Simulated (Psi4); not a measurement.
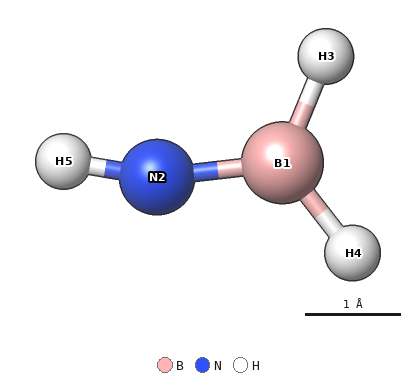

**Figure 1.** The starting structure (ball-and-stick view, seen on its broad side; atoms are numbered from 1 in the order of the input). Bond lengths as drawn: B–H 1.20 to 1.21 Å, B–N 1.33 Å and H–N 1.00 Å.

# Geometry relaxation of BNH3 (part 1 of 4)

System: BNH3, multiplicity 2, SMILES B[NH].
Method: PBE0/def2-TZVPD, UKS (Psi4 1.11).

The geometry comes from this level: PBE0-D4/def2-TZVP.

**Input (bh3n.dat)**
```
memory 1.6 GB

molecule mol {
  0 2
  B     -0.310800    -0.370100    -0.091600
  N      0.531200     0.655200    -0.019800
  H     -0.414800    -1.107400     0.862500
  H     -0.964100    -0.573100    -1.081900
  H      1.208400     1.321700     0.289300
  symmetry c1
}

set {
  reference uks
}

optimize('pbe0/def2-TZVPD')
```

Machine: 1 thread of Intel Xeon (Sapphire Rapids), 32 GiB of memory available, shared host.

Launch command:
```bash
psi4 -n 1 bh3n.dat bh3n.out
```

**Output**
```
Psi4 1.11 release

gradient() will perform analytic gradient computation.

   => Loading Basis Set <=

    Name: DEF2-TZVPD
    Role: ORBITAL
    Keyword: BASIS

         ---------------------------------------------------------
                                   SCF
                              UKS Reference
                        1 Threads,   1525 MiB Core
         ---------------------------------------------------------

  ==> Geometry <==

    Molecular point group: c1
    Full point group: C1

    Geometry (in Angstrom), charge = 0, multiplicity = 2:

       Center              X                  Y                   Z               Mass
    ------------   -----------------  -----------------  -----------------  -----------------
         B           -0.447942480983    -0.539121513469    -0.048253139707    11.009305360000
         N            0.394057519017     0.486178486531     0.023546860293    14.003074004430
         H           -0.551942480983    -1.276421513469     0.905846860293     1.007825032230
         H           -1.101242480983    -0.742121513469    -1.038553139707     1.007825032230
         H            1.071257519017     1.152678486531     0.332646860293     1.007825032230

  Running in c1 symmetry.

  Rotational constants: A =      7.45641  B =      0.99671  C =      0.87919 [cm^-1]
  Rotational constants: A = 223537.43087  B =  29880.59827  C =  26357.36879 [MHz]
  Nuclear repulsion =   27.148135806541628

  Charge       = 0
  Multiplicity = 2
  Electrons    = 15
  Nalpha       = 8
  Nbeta        = 7

  ==> Algorithm <==

  SCF Algorithm Type is DF.
  DIIS enabled.
  MOM disabled.
  Fractional occupation disabled.
  Guess Type is SAD.
  Energy threshold   = 1.00e-08
  Density threshold  = 1.00e-08
  Integral threshold = 1.00e-12

  ==> Primary Basis <==

  Basis Set: DEF2-TZVPD
    Blend: DEF2-TZVPD
    Number of shells: 41
    Number of basis functions: 101
    Number of Cartesian functions: 113
    Spherical Harmonics?: true
    Max angular momentum: 3

  ==> DFT Potential <==

   => LibXC <=

    Version 7.1.2

   => Composite Functional: PBE0 <=

    PBE0 Hyb-GGA Exchange-Correlation Functional

    Deriv               =              1
    GGA                 =           TRUE
    Meta                =          FALSE

    Exchange Hybrid     =           TRUE
    MP2 Hybrid          =          FALSE

   => Exchange Functionals <=

    0.7500   Perdew, Burke & Ernzerhof

   => Exact (HF) Exchange <=

    0.2500               HF

   => Correlation Functionals <=

    1.0000   Perdew, Burke & Ernzerhof

   => LibXC Density Thresholds  <==

    XC_HYB_GGA_XC_PBEH:  1.00E-15

   => Molecular Quadrature <=

    Radial Scheme          =       TREUTLER
    Pruning Scheme         =           NONE
    Nuclear Scheme         =       TREUTLER

    Blocking Scheme        =         OCTREE
    BS radius alpha        =              1
    Pruning alpha          =              1
    Radial Points          =             75
    Spherical Points       =            302
    Total Points           =         110282
    Total Blocks           =            884
    Max Points             =            256
    Max Functions          =            101
    Weights Tolerance      =       1.00E-15

   => Loading Basis Set <=

    Name: (DEF2-TZVPD AUX)
    Role: JKFIT
    Keyword: DF_BASIS_SCF

  ==> Integral Setup <==

  DFHelper Memory: AOs need 0.018 GiB; user supplied 0.813 GiB.
  SCF_SUBTYPE=INCORE selected. In-core MEM_DF algorithm will be used.
  Using in-core AOs.

  ==> MemDFJK: Density-Fitted J/K Matrices <==

    J tasked:                   Yes
    K tasked:                   Yes
    wK tasked:                   No
    Memory [MiB]:               832
    Algorithm:                 Core
    Schwarz Cutoff:           1E-12
    Mask sparsity (%):       0.0196
    Fitting Condition:        1E-10

   => Auxiliary Basis Set <=

  Basis Set: (DEF2-TZVPD AUX)
    Blend: DEF2-UNIVERSAL-JKFIT
    Number of shells: 68
    Number of basis functions: 206
    Number of Cartesian functions: 242
    Spherical Harmonics?: true
    Max angular momentum: 4

  Cached 100.0% of DFT collocation blocks in 0.305 [GiB].

  Minimum eigenvalue in the overlap matrix is 3.7126805337E-05.
  Reciprocal condition number of the overlap matrix is 4.3887002995E-06.
    Using symmetric orthogonalization.

  ==> Pre-Iterations <==

  SCF Guess: Superposition of Atomic Densities via on-the-fly atomic UHF (no occupation information).

   -------------------------
    Irrep   Nso     Nmo
   -------------------------
     A        101     101
   -------------------------
    Total     101     101
   -------------------------

  ==> Iterations <==

                           Total Energy        Delta E     RMS |[F,P]|

   @DF-UKS iter SAD:   -80.59709265145315   -8.05971e+01   0.00000e+00
   @DF-UKS iter   1:   -81.05474426431931   -4.57652e-01   6.73147e-03 ADIIS/DIIS
   @DF-UKS iter   2:   -80.75078341286014    3.03961e-01   9.73080e-03 ADIIS/DIIS
   @DF-UKS iter   3:   -81.25886391784250   -5.08081e-01   1.58841e-03 ADIIS/DIIS
   @DF-UKS iter   4:   -81.27342511571112   -1.45612e-02   6.46758e-04 ADIIS/DIIS
   @DF-UKS iter   5:   -81.27607604866512   -2.65093e-03   1.49180e-04 ADIIS/DIIS
   @DF-UKS iter   6:   -81.27631429782500   -2.38249e-04   2.72879e-05 DIIS
   @DF-UKS iter   7:   -81.27633326543560   -1.89676e-05   7.71446e-06 DIIS
   @DF-UKS iter   8:   -81.27633465103790   -1.38560e-06   2.58122e-06 DIIS
   @DF-UKS iter   9:   -81.27633480092459   -1.49887e-07   9.70458e-07 DIIS
   @DF-UKS iter  10:   -81.27633481955358   -1.86290e-08   3.43195e-07 DIIS
   @DF-UKS iter  11:   -81.27633482256323   -3.00965e-09   1.11499e-07 DIIS
   @DF-UKS iter  12:   -81.27633482280407   -2.40846e-10   2.53147e-08 DIIS
   @DF-UKS iter  13:   -81.27633482281250   -8.42704e-12   3.98500e-09 DIIS
  Energy and wave function converged.

  ==> Post-Iterations <==

   Electrons on quadrature grid:
      Nalpha   =    7.9999996749 ; deviation = -3.251e-07
      Nbeta    =    6.9999988255 ; deviation = -1.175e-06
      Ntotal   =   14.9999985004 ; deviation = -1.500e-06

   @Spin Contamination Metric:   8.941522442E-03
   @S^2 Expected:                7.500000000E-01
   @S^2 Observed:                7.589415224E-01
   @S   Expected:                5.000000000E-01
   @S   Observed:                5.000000000E-01

    Orbital Energies [Eh]
    ---------------------

    Alpha Occupied:

       1A    -14.415655     2A     -6.773703     3A     -0.891239
       4A     -0.589800     5A     -0.444270     6A     -0.423311
       7A     -0.334898     8A     -0.289818

    Alpha Virtual:

       9A      0.004882    10A      0.013258    11A      0.039624
      12A      0.084873    13A      0.091299    14A      0.109050
      15A      0.119776    16A      0.125477    17A      0.127123
      18A      0.171382    19A      0.172433    20A      0.173886
      21A      0.195441    22A      0.222777    23A      0.234562
      24A      0.243076    25A      0.285907    26A      0.290229
      27A      0.299207    28A      0.307401    29A      0.327153
      30A      0.327699    31A      0.370138    32A      0.381963
      33A      0.397573    34A      0.406724    35A      0.451950
      36A      0.487628    37A      0.532364    38A      0.542307
      39A      0.565187    40A      0.577864    41A      0.610000
      42A      0.663102    43A      0.663502    44A      0.700179
      45A      0.714812    46A      0.758798    47A      0.843937
      48A      0.916330    49A      0.932310    50A      1.014749
      51A      1.101570    52A      1.143109    53A      1.239115
      54A      1.262653    55A      1.341926    56A      1.345218
      57A      1.373106    58A      1.447333    59A      1.562898
      60A      1.654274    61A      1.745227    62A      1.875669
      63A      1.893531    64A      1.936657    65A      1.939640
      66A      1.971922    67A      1.977116    68A      2.005134
      69A      2.051851    70A      2.104155    71A      2.167856
      72A      2.267093    73A      2.281416    74A      2.340921
      75A      2.395841    76A      2.462439    77A      2.493831
      78A      2.764047    79A      2.782805    80A      2.861146
      81A      2.888530    82A      3.020915    83A      3.060752
      84A      3.121235    85A      3.268734    86A      3.463806
      87A      3.896318    88A      3.908310    89A      3.979700
      90A      4.241182    91A      4.411376    92A      4.652120
      93A      4.696112    94A      4.741507    95A      4.885656
      96A      4.888551    97A      5.045074    98A      5.244158
      99A      5.975233   100A     14.971192   101A     32.155040

    Beta Occupied:

       1A    -14.396542     2A     -6.775459     3A     -0.839964
       4A     -0.579109     5A     -0.424822     6A     -0.370864
       7A     -0.316032

    Beta Virtual:

       8A     -0.115575     9A      0.006999    10A      0.016583
      11A      0.043804    12A      0.090088    13A      0.093879
      14A      0.111044    15A      0.120411    16A      0.126285
      17A      0.143221    18A      0.171872    19A      0.175329
      20A      0.177838    21A      0.200908    22A      0.222777
      23A      0.240191    24A      0.249792    25A      0.291672
      26A      0.296885    27A      0.304510    28A      0.312533
      29A      0.330427    30A      0.334610    31A      0.378705
      32A      0.386342    33A      0.402822    34A      0.414503
      35A      0.461841    36A      0.498424    37A      0.533978
      38A      0.546979    39A      0.584433    40A      0.603611
      41A      0.619127    42A      0.664617    43A      0.674259
      44A      0.700690    45A      0.725448    46A      0.764846
      47A      0.851164    48A      0.925280    49A      0.941127
      50A      1.024685    51A      1.104693    52A      1.140002
      53A      1.239640    54A      1.300567    55A      1.348143
      56A      1.373463    57A      1.406415    58A      1.461904
      59A      1.569892    60A      1.666918    61A      1.755969
      62A      1.890478    63A      1.896273    64A      1.934717
      65A      1.950366    66A      1.976637    67A      1.977108
      68A      2.003705    69A      2.060055    70A      2.101962
      71A      2.191204    72A      2.296633    73A      2.308462
      74A      2.347192    75A      2.416634    76A      2.472768
      77A      2.535373    78A      2.776737    79A      2.786599
      80A      2.876392    81A      2.907013    82A      3.035102
      83A      3.071908    84A      3.133682    85A      3.282068
      86A      3.477045    87A      3.924730    88A      3.967334
      89A      4.018368    90A      4.276565    91A      4.452194
      92A      4.725235    93A      4.753050    94A      4.776695
      95A      4.899109    96A      4.955826    97A      5.081487
      98A      5.273621    99A      5.993478   100A     14.970047
     101A     32.173922

    Final Occupation by Irrep:
              A
    DOCC [     7 ]
    SOCC [     1 ]
    NA   [     8 ]
    NB   [     7 ]

  @DF-UKS Final Energy:   -81.27633482281250

   => Energetics <=

    Nuclear Repulsion Energy =             27.1481358065416281
    One-Electron Energy =                -162.5070002575715762
    Two-Electron Energy =                  63.1413722868336436
    DFT Exchange-Correlation Energy =      -9.0588426586162054
    Empirical Dispersion Energy =           0.0000000000000000
    VV10 Nonlocal Energy =                  0.0000000000000000
    Total Energy =                        -81.2763348228125011

  UHF NO Occupations:
  HONO-2 :    6  A 1.9984669
  HONO-1 :    7  A 1.9983782
  HONO-0 :    8  A 1.0000000
  LUNO+0 :    9  A 0.0016218
  LUNO+1 :   10  A 0.0015331
  LUNO+2 :   11  A 0.0008442
  LUNO+3 :   12  A 0.0003227

Computation Completed

Properties will be evaluated at   0.000000,   0.000000,   0.000000 [a0]

Properties computed using the SCF density matrix

 Multipole Moments:

 ------------------------------------------------------------------------------------
     Multipole            Electronic (a.u.)      Nuclear  (a.u.)        Total (a.u.)
 ------------------------------------------------------------------------------------

 L = 1.  Multiply by 2.5417464519 to convert [e a0] to [Debye]
 Dipole X            :          0.4726054           -0.1195010            0.3531044
 Dipole Y            :          0.6470704           -0.2989976            0.3480728
 Dipole Z            :         -0.0727376            0.2333867            0.1606490
 Magnitude           :                                                    0.5211962

 ------------------------------------------------------------------------------------

	total time  =          9 seconds =       0.15 minutes

         ------------------------------------------------------------
                                   SCF GRAD
         ------------------------------------------------------------

  ==> Geometry <==

    Molecular point group: c1
    Full point group: C1

    Geometry (in Angstrom), charge = 0, multiplicity = 2:

       Center              X                  Y                   Z               Mass
    ------------   -----------------  -----------------  -----------------  -----------------
         B           -0.447942480983    -0.539121513469    -0.048253139707    11.009305360000
         N            0.394057519017     0.486178486531     0.023546860293    14.003074004430
         H           -0.551942480983    -1.276421513469     0.905846860293     1.007825032230
         H           -1.101242480983    -0.742121513469    -1.038553139707     1.007825032230
         H            1.071257519017     1.152678486531     0.332646860293     1.007825032230

  Nuclear repulsion =   27.148135806541628

  ==> Basis Set <==

  Basis Set: DEF2-TZVPD
    Blend: DEF2-TZVPD
    Number of shells: 41
    Number of basis functions: 101
    Number of Cartesian functions: 113
    Spherical Harmonics?: true
    Max angular momentum: 3

  ==> DFJKGrad: Density-Fitted SCF Gradients <==

    Gradient:                    1
    J tasked:                  Yes
    K tasked:                  Yes
    wK tasked:                  No
    Integrals threads:           1
    Memory [MiB]:             1144
    Schwarz Cutoff:          1E-12
    Fitting Condition:       1E-10

   => Auxiliary Basis Set <=

  Basis Set: (DEF2-TZVPD AUX)
    Blend: DEF2-UNIVERSAL-JKFIT
    Number of shells: 68
    Number of basis functions: 206
    Number of Cartesian functions: 242
    Spherical Harmonics?: true
    Max angular momentum: 4

   => Molecular Quadrature <=

    Radial Scheme          =       TREUTLER
    Pruning Scheme         =           NONE
    Nuclear Scheme         =       TREUTLER

    Blocking Scheme        =         OCTREE
    BS radius alpha        =              1
    Pruning alpha          =              1
    Radial Points          =             75
    Spherical Points       =            302
    Total Points           =         110282
    Total Blocks           =            884
    Max Points             =            256
    Max Functions          =            101
    Weights Tolerance      =       1.00E-15

  -Total Gradient:
     Atom            X                  Y                   Z
    ------   -----------------  -----------------  -----------------
       1        0.000370230996     0.000267324178     0.000311848430
       2       -0.000128012736     0.000055473350    -0.000348286271
       3       -0.000079928330    -0.000086014486    -0.000020819054
       4        0.000038324848     0.000053677871    -0.000002789997
       5       -0.000203059485    -0.000294364329     0.000061388414

	total time  =          2 seconds =       0.03 minutes

    			-----------------------------------------

    			 OPTKING 3.0: for geometry optimizations

    			        with contributions from

    			-----------------------------------------

	                            ===> Fragment 1 <==

	 Z (Atomic Numbers)          Masses                          Geom
	       5.000000            11.009305         -0.84648861 -1.01879201 -0.09118522
	       7.000000            14.003074          0.74466079  0.91874419  0.04449712
	       1.000000             1.007825         -1.04302013 -2.41208708  1.71180248
	       1.000000             1.007825         -2.08104669 -1.40240641 -1.96258100
	       1.000000             1.007825          2.02438332  2.17824665  0.62861146

	 - Coordinate -           - BOHR/RAD -       - ANG/DEG -
	 R(1,2)           =         2.510819           1.328668
	 R(1,3)           =         2.287064           1.210262
	 R(1,4)           =         2.274514           1.203621
	 R(2,5)           =         1.888181           0.999182
	 B(1,2,5)         =         2.861262         163.938258
	 B(2,1,3)         =         2.073692         118.813814
	 B(2,1,4)         =         2.115984         121.236966
	 B(3,1,4)         =         2.093509         119.949220
	 D(3,1,2,5)       =        -0.002644          -0.151481
	 D(4,1,2,5)       =         3.139029         179.853118

	        --- Internal Coordinate Step in ANG or DEG, aJ/ANG or AJ/DEG ---
	-------------------------------------------------------------------------------
	           Coordinate      Previous         Force          Change          New
	           ----------      --------        ------          ------        ------
	               R(1,2)       1.32867        0.00336        0.00036       1.32903
	               R(1,3)       1.21026       -0.00035       -0.00009       1.21017
	               R(1,4)       1.20362        0.00023        0.00006       1.20368
	               R(2,5)       0.99918        0.00259        0.00035       0.99953
	             B(1,2,5)     163.93826        0.00003        0.12040     164.05865
	             B(2,1,3)     118.81381       -0.00002       -0.07600     118.73781
	             B(2,1,4)     121.23697        0.00001        0.06231     121.29927
	             B(3,1,4)     119.94922        0.00000        0.01370     119.96292
	           D(3,1,2,5)      -0.15148       -0.00000       -0.00510      -0.15658
	           D(4,1,2,5)     179.85312        0.00000        0.00641     179.85953
	-------------------------------------------------------------------------------

	                                 ==> Convergence Check <==

	Measures of convergence in internal coordinates in au.

	Criteria marked as inactive (o), active & met (*), and active & unmet ( ).
```

The Psi4 run behind this (5 atoms in its input) needed 32 s of wall time on one thread of Intel Xeon Platinum 8488C (Sapphire Rapids). The machine was shared with other jobs.
